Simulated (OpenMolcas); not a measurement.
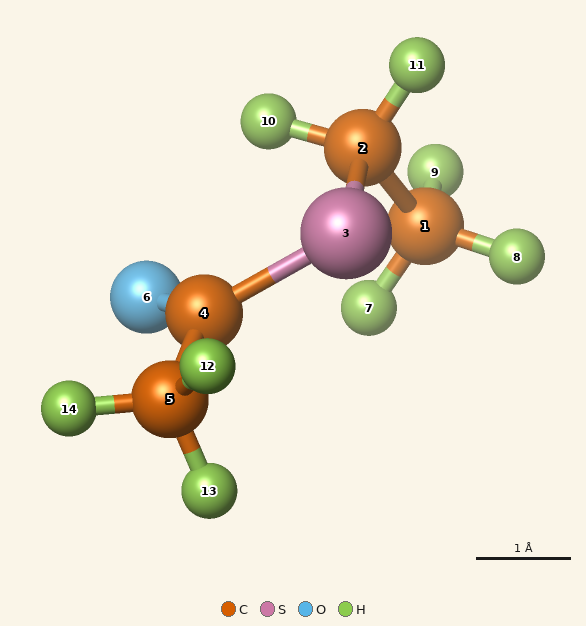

Fig. 1: The structure as given in the input (ball-and-stick view, seen at a tilt; atoms are numbered from 1 in the order of the input). Bond lengths as drawn: C–C 1.50 to 1.52 Å, C–H 1.09 Å, C–O 1.20 Å and C–S 1.78 to 1.82 Å.

**C$_{4}$H$_{8}$OS: single-point calculation (part 1 of 3)**

C$_{4}$H$_{8}$OS (ethyl thioacetate), SMILES CCSC(C)=O, computed with CASSCF/ANO-XS-VDZ, DKH2 (OpenMolcas 26.06).

The geometry comes from this level: GFN2-xTB.

**The input**
```
* C4H8OS CASSCF
&GATEWAY
Coord=coord.xyz
Basis=ANO-XS-MB
Group=NoSym
&SEWARD
Relativistic=R02E00
&RASSCF
FileOrb=$CurrDir/step1.ScfOrb
Spin=1
Nactel=4 0 0
Inactive=26
Ras2=4
OrbListing=Nothing
>>> COPY $Project.RunFile RUNFIL1
>>> COPY $Project.RasOrb INPORB
&GATEWAY
Coord=coord.xyz
Basis=ANO-XS-VDZ
Group=NoSym
RICD
&SEWARD
Relativistic=R02E00
>>> COPY $Project.RunFile RUNFIL2
&EXPBAS
&RASSCF
FileOrb=$Project.ExpOrb
Spin=1
Nactel=4 0 0
Inactive=26
Ras2=4
OrbListing=Nothing
OrbAppear=Compact
```

**File coord.xyz**
```
14

C     -1.724980    -1.347630    -0.323800
C     -0.444250    -1.484560     0.474830
S      0.080750     0.113470     1.181460
C      0.987150     0.782280    -0.192600
C      1.485570     2.167720     0.076550
O      1.142820     0.153510    -1.202140
H     -1.573420    -0.673480    -1.163470
H     -2.528000    -0.959480     0.298690
H     -2.020740    -2.319910    -0.711300
H      0.380810    -1.818930    -0.154470
H     -0.565390    -2.155190     1.324120
H      1.646620     2.320340     1.139670
H      0.731610     2.876830    -0.264870
H      2.401460     2.345030    -0.482680
```

Machine: 1 thread of Arm Neoverse V2, 24 GiB of memory available, shared host.

Launched with:
```bash
export MOLCAS_MEM=1860
pymolcas step2.inp > step2.log
```

**What the program printed**
```
--- Start Module: gateway ---

                                              &GATEWAY

                       available to each process: 1.9 GB of memory, 1 thread

++    Symmetry information:
      ---------------------

                    Character Table for C1

                             E
                    a        1  x, y, xy, Rz, z, xz, Ry, yz, Rx, I
--

++    Basis set information:
      ----------------------

      Basis set label: C.ANO-XS...2S1P.

      Electronic valence basis set:
      ------------------
      Associated Effective Charge   6.000000 au
      Associated Actual Charge      6.000000 au
      Nuclear Model: Finite nucleus - Gaussian distribution
        Gaussian exponent, Xi/bohr**(-2):  6.80775E+08

      Shell  nPrim  nBasis  Cartesian Spherical Contaminant
         s       8       2        X
         p       4       1        X

      Basis set label: S.ANO-XS...3S2P.

      Electronic valence basis set:
      ------------------
      Associated Effective Charge  16.000000 au
      Associated Actual Charge     16.000000 au
      Nuclear Model: Finite nucleus - Gaussian distribution
        Gaussian exponent, Xi/bohr**(-2):  4.04080E+08

      Shell  nPrim  nBasis  Cartesian Spherical Contaminant
         s      11       3        X
         p       7       2        X

      Basis set label: C.ANO-XS...2S1P.

      Electronic valence basis set:
      ------------------
      Associated Effective Charge   6.000000 au
      Associated Actual Charge      6.000000 au
      Nuclear Model: Finite nucleus - Gaussian distribution
        Gaussian exponent, Xi/bohr**(-2):  6.80775E+08

      Shell  nPrim  nBasis  Cartesian Spherical Contaminant
         s       8       2        X
         p       4       1        X

      Basis set label: O.ANO-XS...2S1P.

      Electronic valence basis set:
      ------------------
      Associated Effective Charge   8.000000 au
      Associated Actual Charge      8.000000 au
      Nuclear Model: Finite nucleus - Gaussian distribution
        Gaussian exponent, Xi/bohr**(-2):  5.86314E+08

      Shell  nPrim  nBasis  Cartesian Spherical Contaminant
         s       8       2        X
         p       4       1        X

      Basis set label: H.ANO-XS...1S.

      Electronic valence basis set:
      ------------------
      Associated Effective Charge   1.000000 au
      Associated Actual Charge      1.000000 au
      Nuclear Model: Finite nucleus - Gaussian distribution
        Gaussian exponent, Xi/bohr**(-2):  2.12482E+09

      Shell  nPrim  nBasis  Cartesian Spherical Contaminant
         s       4       1        X
--

++    Molecular structure info:
      -------------------------

                    ************************************************
                    **** Cartesian Coordinates / bohr, angstrom ****
                    ************************************************

     Center  Label                x              y              z                     x              y              z
        1      C1              -3.259740      -2.546652      -0.611893             -1.724980      -1.347630      -0.323800
        2      C2              -0.839511      -2.805412       0.897299             -0.444250      -1.484560       0.474830
        3      S3               0.152595       0.214427       2.232636              0.080750       0.113470       1.181460
        4      C4               1.865443       1.478295      -0.363961              0.987150       0.782280      -0.192600
        5      C5               2.807320       4.096397       0.144659              1.485570       2.167720       0.076550
        6      O6               2.159617       0.290092      -2.271715              1.142820       0.153510      -1.202140
        7      H7              -2.973333      -1.272693      -2.198640             -1.573420      -0.673480      -1.163470
        8      H8              -4.777228      -1.813154       0.564442             -2.528000      -0.959480       0.298690
        9      H9              -3.818645      -4.383995      -1.344162             -2.020740      -2.319910      -0.711300
       10      H10              0.719627      -3.437280      -0.291906              0.380810      -1.818930      -0.154470
       11      H11             -1.068432      -4.072719       2.502224             -0.565390      -2.155190       1.324120
       12      H12              3.111661       4.384807       2.153664              1.646620       2.320340       1.139670
       13      H13              1.382543       5.436421      -0.500532              0.731610       2.876830      -0.264870
       14      H14              4.538102       4.431464      -0.912133              2.401460       2.345030      -0.482680

                    ***************************************
                    *    InterNuclear Distances / bohr    *
                    ***************************************

               1 C1            2 C2            3 S3            4 C4            5 C5            6 O6
    1 C1       0.000000
    2 C2       2.863935        0.000000
    3 S3       5.230577        3.447728        0.000000
    4 C4       6.521439        5.220890        3.357607        0.000000
    5 C5       9.028382        7.842245        5.145571        2.828478        0.000000
    6 O6       6.338103        5.349725        4.931839        2.266692        4.554815        0.000000
    7 H7       2.054937        4.060451        5.623091        5.860694        8.230074        5.366079
    8 H8       2.055372        4.074430        5.585438        7.471322        9.624156        7.783781
    9 H9       2.055340        4.048618        7.050512        8.224116       10.864486        7.645067
   10 H10      4.090350        2.060188        4.475466        5.047867        7.829773        4.459430
   11 H11      4.102248        2.057731        4.465782        6.901913        9.344198        7.228065
   12 H12      9.812654        8.299967        5.114135        4.042191        2.052293        6.103857
   13 H13      9.235401        8.649812        6.020979        3.989813        2.059594        5.497785
   14 H14     10.468552        9.195930        6.848769        4.020548        2.055403        4.965543

               7 H7            8 H8            9 H9           10 H10          11 H11          12 H12
    7 H7       0.000000
    8 H8       3.343764        0.000000
    9 H9       3.335399        3.342285        0.000000
   10 H10      4.686045        5.795388        4.753885        0.000000
   11 H11      5.793696        4.755607        4.738697        3.377588        0.000000
   12 H12      9.379606       10.157505       11.711354        8.537428        9.440573        0.000000
   13 H13      8.177373        9.572527       11.144713        8.900873       10.268766        3.337738
   14 H14      9.519147       11.311538       12.154595        8.768270       10.743007        3.381719

              13 H13          14 H14
   13 H13      0.000000
   14 H14      3.337200        0.000000

                    *******************************************
                    *    InterNuclear Distances / angstrom    *
                    *******************************************

               1 C1            2 C2            3 S3            4 C4            5 C5            6 O6
    1 C1       0.000000
    2 C2       1.515529        0.000000
    3 S3       2.767902        1.824459        0.000000
    4 C4       3.450997        2.762776        1.776769        0.000000
    5 C5       4.777614        4.149938        2.722919        1.496766        0.000000
    6 O6       3.353980        2.830953        2.609817        1.199482        2.410304        0.000000
    7 H7       1.087426        2.148698        2.975612        3.101346        4.355168        2.839607
    8 H8       1.087656        2.156096        2.955686        3.953653        5.092884        4.119000
    9 H9       1.087639        2.142437        3.730970        4.352015        5.749238        4.045595
   10 H10      2.164520        1.090204        2.368315        2.671216        4.143337        2.359829
   11 H11      2.170816        1.088904        2.363190        3.652335        4.944736        3.824927
   12 H12      5.192633        4.392154        2.706284        2.139035        1.086027        3.230022
   13 H13      4.887164        4.577284        3.186165        2.111318        1.089890        2.909302
   14 H14      5.539719        4.866277        3.624213        2.127582        1.087673        2.627652

               7 H7            8 H8            9 H9           10 H10          11 H11          12 H12
    7 H7       0.000000
    8 H8       1.769444        0.000000
    9 H9       1.765017        1.768661        0.000000
   10 H10      2.479748        3.066787        2.515648        0.000000
   11 H11      3.065892        2.516559        2.507611        1.787343        0.000000
   12 H12      4.963474        5.375120        6.197382        4.517812        4.995736        0.000000
   13 H13      4.327279        5.065563        5.897528        4.710139        5.433997        1.766255
   14 H14      5.037316        5.985808        6.431935        4.639969        5.684954        1.789529

              13 H13          14 H14
   13 H13      0.000000
   14 H14      1.765970        0.000000

                    **************************************
                    *    Valence Bond Angles / degree    *
                    **************************************
                          Atom centers                 Phi
                      2 C2       1 C1       7 H7       110.19
                      2 C2       1 C1       8 H8       110.77
                      2 C2       1 C1       9 H9       109.68
                      7 H7       1 C1       8 H8       108.88
                      7 H7       1 C1       9 H9       108.48
                      8 H8       1 C1       9 H9       108.79
                      1 C1       2 C2      10 H10      111.29
                      1 C1       2 C2      11 H11      111.88
                     10 H10      2 C2      11 H11      110.21
                      5 C5       4 C4       6 O6       126.39
                      4 C4       5 C5      12 H12      110.82
                      4 C4       5 C5      13 H13      108.39
                      4 C4       5 C5      14 H14      109.81
                     12 H12      5 C5      13 H13      108.53
                     12 H12      5 C5      14 H14      110.83
                     13 H13      5 C5      14 H14      108.38

           ***************************************************************
           *              Valence Dihedral Angles / degree               *
           ***************************************************************
                    Atom centers                       Phi1     Phi2     Theta
           7 H7       1 C1       2 C2      10 H10       110.19   111.29   -56.21
           7 H7       1 C1       2 C2      11 H11       110.19   111.88  -179.99
           8 H8       1 C1       2 C2      10 H10       110.77   111.29  -176.75
           8 H8       1 C1       2 C2      11 H11       110.77   111.88    59.46
           9 H9       1 C1       2 C2      10 H10       109.68   111.29    63.15
           9 H9       1 C1       2 C2      11 H11       109.68   111.88   -60.64
           6 O6       4 C4       5 C5      12 H12       126.39   110.82  -152.50
           6 O6       4 C4       5 C5      13 H13       126.39   108.39    88.50
           6 O6       4 C4       5 C5      14 H14       126.39   109.81   -29.73
--

            Nuclear Potential Energy            299.87126234 au

--- Stop Module: gateway /rc=_RC_ALL_IS_WELL_ ---

--- Start Module: seward ---

                                              &SEWARD

                       available to each process: 1.9 GB of memory, 1 thread

               SEWARD will generate:
                  Multipole Moment integrals up to order  2
                  Kinetic Energy integrals
                  Nuclear Attraction integrals (finite nuclei - Gaussian type)
                  One-Electron Hamiltonian integrals
                  Velocity integrals
                  Relativistic Douglas-Kroll-Hess integrals:
                    - Parametrization         : EXP
                    - DKH order of Hamiltonian: 2
                    - DKH order of Properties : 0
                         - multipole moment operators
                         - electric potential operators
                         - contact operators
                  Orbital angular momentum around (  0.4171   0.1291   0.3442 )
                  Velocity quadrupole around (  0.4171   0.1291   0.3442 )
                  Two-Electron Repulsion integrals

                   Integrals are discarded if absolute value <: 1.00E-14
                   Integral cutoff threshold is set to       <: 1.00E-16

            Nuclear Potential Energy            299.87126234 au

      Basis set specifications :
      Symmetry species         a
      Basis functions           42

--- Stop Module: seward /rc=_RC_ALL_IS_WELL_ ---
--- Module seward spent 1 second ---

--- Start Module: rasscf ---

                                              &RASSCF

                       available to each process: 1.9 GB of memory, 1 thread

      Header of the ONEINT file:
      --------------------------

      OrdInt status: non-squared

      Cartesian coordinates in angstrom:
      -----------------------------------------------------
      No.  Label        X            Y            Z
      -----------------------------------------------------
       1   C1        -1.72498000  -1.34763000  -0.32380000
       2   C2        -0.44425000  -1.48456000   0.47483000
       3   S3         0.08075000   0.11347000   1.18146000
       4   C4         0.98715000   0.78228000  -0.19260000
       5   C5         1.48557000   2.16772000   0.07655000
       6   O6         1.14282000   0.15351000  -1.20214000
       7   H7        -1.57342000  -0.67348000  -1.16347000
       8   H8        -2.52800000  -0.95948000   0.29869000
       9   H9        -2.02074000  -2.31991000  -0.71130000
      10   H10        0.38081000  -1.81893000  -0.15447000
      11   H11       -0.56539000  -2.15519000   1.32412000
      12   H12        1.64662000   2.32034000   1.13967000
      13   H13        0.73161000   2.87683000  -0.26487000
      14   H14        2.40146000   2.34503000  -0.48268000
      -----------------------------------------------------
      Nuclear repulsion energy =  299.87126234

++    Wave function specifications:
      -----------------------------

      Number of closed shell electrons          52
      Number of electrons in active shells       4
      Max number of holes in RAS1 space          0
      Max nr of electrons in RAS3 space          0
      Number of inactive orbitals               26
      Number of active orbitals                  4
      Number of secondary orbitals              12
      Spin quantum number                      0.0
      State symmetry                             1
--

++    Orbital specifications:
      -----------------------

      Symmetry species                           1
                                                 a
      Frozen orbitals                            0
      Inactive orbitals                         26
      Active orbitals                            4
      RAS1 orbitals                              0
      RAS2 orbitals                              4
      RAS3 orbitals                              0
      Secondary orbitals                        12
      Deleted orbitals                           0
      Number of basis functions                 42
--

++    CI expansion specifications:
      ----------------------------

      Number of CSFs                            20
      Number of spin combinations               21
      Number of determinants                    36
      Number of root(s) required                 1
      Root chosen for geometry opt.              1
      CI root used                               1
```

Cost: the OpenMolcas run behind this (14 atoms in its input) needed 5.7 s (wall time) on one thread of Arm Neoverse V2. The machine was shared with other jobs, which can slow a run.
